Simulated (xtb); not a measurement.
# Run report: C$_{2}$H$_{5}$AsSi, frequency calculation (part 2 of 2)

Continued. System: C$_{2}$H$_{5}$AsSi, SMILES C#C[SiH2][AsH2]. Method: GFN2-xTB (xtb 6.7.1 later snapshot). The geometry was optimised with GFN2-xTB.

Geometry of the input (Å):
```
C  0.4970  0.8291  -2.3817
C  0.4510  0.6622  -1.1917
Si 0.3307  0.3645  0.6344
As -1.5906  -0.8961  1.0398
H  0.5474  0.9834  -3.4219
H  0.2341  1.6862  1.2803
H  1.6035  -0.2593  1.0352
H  -0.9330  -2.1597  0.5650
H  -1.1400  -1.2103  2.4405
```

### Log, continued
```
 ---------------------------------------------------------------------------
     #   Z sym  total        # sym  WBO       # sym  WBO       # sym  WBO
 ---------------------------------------------------------------------------
     1   6      3.975 --     2      2.912     5      0.966
     2   6      3.942 --     1      2.912     3      0.916
     3  14      3.679 --     4      0.956     2      0.916     7      0.857
                             6      0.855
     4  33      3.122 --     9      0.982     8      0.981     3      0.956
     5   1      0.992 --     1      0.966
     6   1      0.989 --     3      0.855
     7   1      0.992 --     3      0.857
     8   1      0.997 --     4      0.981
     9   1      0.996 --     4      0.982
 ---------------------------------------------------------------------------

Topologies differ in total number of bonds
Writing topology from bond orders to xtbtopo.mol

molecular dipole:
                 x           y           z       tot (Debye)
 q only:        0.066       0.208      -0.021
   full:        0.153      -0.024       0.058       0.420
molecular quadrupole (traceless):
                xx          xy          yy          xz          yz          zz
 q only:        0.433      -0.925      -1.176       0.744       0.874       0.743
  q+dip:       -3.825      -1.989      -2.335       0.881      -0.591       6.161
Molecule has no symmetry elements
It seems to be the C1 point group
   full:       -3.927      -1.827      -0.774       0.714      -0.058       4.702

           -------------------------------------------------
          |               Frequency Printout                |
           -------------------------------------------------
 projected vibrational frequencies (cm⁻¹)
eigval :       -0.00    -0.00     0.00     0.00     0.00     0.00
eigval :       77.73    81.92   204.89   247.28   363.54   397.30
eigval :      559.74   617.80   638.74   657.30   677.13   684.17
eigval :      720.03   789.89  1010.36  1896.14  1915.64  2149.83
eigval :     2164.77  2201.18  3347.10
 reduced masses (amu)
    1:     10.23    2:      7.14    3:     13.87    4:      5.19    5:      7.35    6:      7.43
    7:      2.90    8:      1.33    9:      3.48   10:      8.03   11:      5.68   12:      1.33
   13:      1.12   14:      1.11   15:      1.59   16:      1.30   17:      1.24   18:      1.18
   19:      1.56   20:      1.06   21:      1.02   22:      1.02   23:      1.02   24:      1.05
   25:      1.03   26:      5.98   27:      1.15
 IR intensities (km·mol⁻¹)
    1:      0.01    2:      0.04    3:      0.01    4:      0.02    5:      0.03    6:      0.02
    7:      0.09    8:      0.48    9:      2.31   10:     11.39   11:      7.83   12:     51.85
   13:     16.17   14:     82.86   15:     77.66   16:     38.85   17:     42.25   18:     38.27
   19:    318.76   20:    251.87   21:    169.49   22:    717.60   23:    607.47   24:    468.28
   25:    252.32   26:     18.40   27:      1.45
 Raman intensities (Ä⁴*amu⁻¹)
    1:      0.00    2:      0.00    3:      0.00    4:      0.00    5:      0.00    6:      0.00
    7:      0.00    8:      0.00    9:      0.00   10:      0.00   11:      0.00   12:      0.00
   13:      0.00   14:      0.00   15:      0.00   16:      0.00   17:      0.00   18:      0.00
   19:      0.00   20:      0.00   21:      0.00   22:      0.00   23:      0.00   24:      0.00
   25:      0.00   26:      0.00   27:      0.00
 output can be read by thermo (or use thermo option).
 writing <g98.out> molden fake output.
 recommended (thermochemical) frequency scaling factor: 1.0
           -------------------------------------------------
          |             Thermodynamic Functions             |
           -------------------------------------------------

c1  symmetry found (for desy threshold:  0.30E+00) used in thermo

          ...................................................
          :                      SETUP                      :
          :.................................................:
          :  # frequencies                          21      :
          :  # imaginary freq.                       0      :
          :  linear?                             false      :
          :  only rotor calc.                    false      :
          :  symmetry                               c1      :
          :  rotational number                       1      :
          :  scaling factor                  1.0000000      :
          :  rotor cutoff                   50.0000000 cm⁻¹ :
          :  imag. cutoff                  -20.0000000 cm⁻¹ :
          :.................................................:

    mode    ω/cm⁻¹     T·S(HO)/kcal·mol⁻¹    T·S(FR)/kcal·mol⁻¹   T·S(vib)
   ------------------------------------------------------------------------
       1     77.73    -1.17692 ( 85.38%)    -0.92559 ( 14.62%)    -1.14018
       2     81.92    -1.14616 ( 87.82%)    -0.91004 ( 12.18%)    -1.11739
       3    204.89    -0.62276 ( 99.65%)    -0.63862 (  0.35%)    -0.62281
       4    247.28    -0.52172 ( 99.83%)    -0.58292 (  0.17%)    -0.52182
   ------------------------------------------------------------------------

   temp. (K)  partition function   enthalpy   heat capacity  entropy
                                   cal/mol     cal/K/mol   cal/K/mol   J/K/mol
 298.15  VIB   45.0                 2711.072     17.872     16.438
         ROT  0.208E+06              888.727      2.981     27.316
         INT  0.936E+07             3599.799     20.853     43.754
         TR   0.464E+26             1481.212      4.968     40.547
         TOT                        5081.0119    25.8212    84.3013   352.7168

       T/K    H(0)-H(T)+PV         H(T)/Eh          T*S/Eh         G(T)/Eh
   ------------------------------------------------------------------------
    298.15    0.809711E-02    0.568556E-01    0.400543E-01    0.168013E-01
   ------------------------------------------------------------------------

         :::::::::::::::::::::::::::::::::::::::::::::::::::::
         ::                  THERMODYNAMIC                  ::
         :::::::::::::::::::::::::::::::::::::::::::::::::::::
         :: total free energy         -10.825568111268 Eh   ::
         ::.................................................::
         :: total energy              -10.842369423353 Eh   ::
         :: zero point energy           0.048758490524 Eh   ::
         :: G(RRHO) w/o ZPVE           -0.031957178439 Eh   ::
         :: G(RRHO) contrib.            0.016801312085 Eh   ::
         :::::::::::::::::::::::::::::::::::::::::::::::::::::

           -------------------------------------------------
          | TOTAL ENERGY              -10.842369423353 Eh   |
          | TOTAL ENTHALPY            -10.785513825007 Eh   |
          | TOTAL FREE ENERGY         -10.825568111268 Eh   |
          | GRADIENT NORM               0.000133846862 Eh/α |
          | HOMO-LUMO GAP               4.245215412609 eV   |
           -------------------------------------------------

------------------------------------------------------------------------
------------------------------------------------------------------------
 total:
 *  cpu-time:     0 d,  0 h,  0 min,  0.221 sec
 * ratio c/w:     1.000 speedup
 SCF:
 *  cpu-time:     0 d,  0 h,  0 min,  0.005 sec
 * ratio c/w:     1.000 speedup
 analytical hessian:
 *  cpu-time:     0 d,  0 h,  0 min,  0.207 sec
 * ratio c/w:     1.000 speedup
```

### File vibspectrum
```
$vibrational spectrum
#  mode     symmetry     wave number   IR intensity    selection rules
#                         cm**(-1)      (km*mol⁻¹)        IR
     1                      -0.00         0.00000          -
     2                      -0.00         0.00000          -
     3                       0.00         0.00000          -
     4                       0.00         0.00000          -
     5                       0.00         0.00000          -
     6                       0.00         0.00000          -
     7        a             77.73         0.08966         YES
     8        a             81.92         0.47925         YES
     9        a            204.89         2.31349         YES
    10        a            247.28        11.39341         YES
    11        a            363.54         7.83411         YES
    12        a            397.30        51.85261         YES
    13        a            559.74        16.16649         YES
    14        a            617.80        82.85928         YES
    15        a            638.74        77.66048         YES
    16        a            657.30        38.85264         YES
    17        a            677.13        42.24536         YES
    18        a            684.17        38.27361         YES
    19        a            720.03       318.75891         YES
    20        a            789.89       251.86604         YES
    21        a           1010.36       169.49259         YES
    22        a           1896.14       717.60024         YES
    23        a           1915.64       607.46955         YES
    24        a           2149.83       468.28340         YES
    25        a           2164.77       252.31760         YES
    26        a           2201.18        18.40103         YES
    27        a           3347.10         1.44559         YES
$end
```

### Standard error
```
normal termination of xtb
```

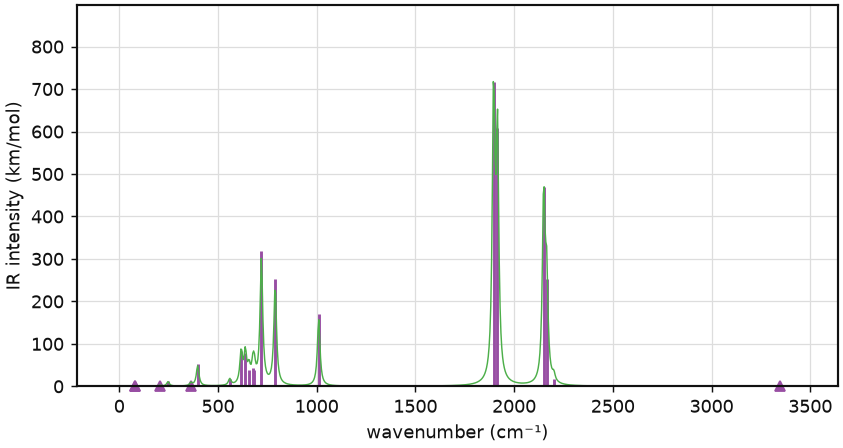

Fig. 1: Harmonic infrared spectrum, unscaled: sticks (degenerate modes added up, dark ones marked on the axis) with a Lorentzian envelope of 16 cm⁻¹ full width, scaled to the tallest stick. 21 modes from 78 to 3347 cm⁻¹, none imaginary. The strongest line is at 1896 cm⁻¹ (718 km/mol).

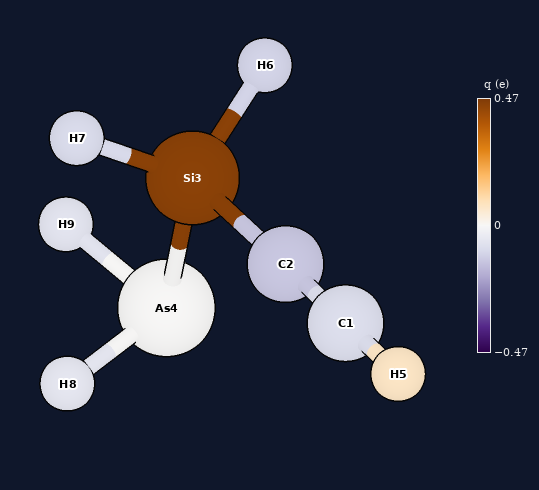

Fig. 2: Mulliken charges, as the colour of each atom (ball-and-stick view, seen at a tilt; atoms are numbered from 1 in the order of the input). By element: C −0.13 to −0.08, Si +0.45, As 0.00 and H −0.11 to +0.07 e.

### Key numbers

| quantity | value |
| --- | --- |
| outcome | converged |
| electrons treated | 22 |
| total energy | −10.842369 hartree |
| dispersion energy | −0.006045 hartree |
| basis functions | 33 |
| HOMO | −10.01 eV |
| LUMO | −5.76 eV |
| zero-point energy | 0.048758 hartree |
| dipole moment | 0.42 D |
| wavenumbers, lowest and highest | 78 and 3347 cm⁻¹ |
| peak memory | 0.072 GiB |
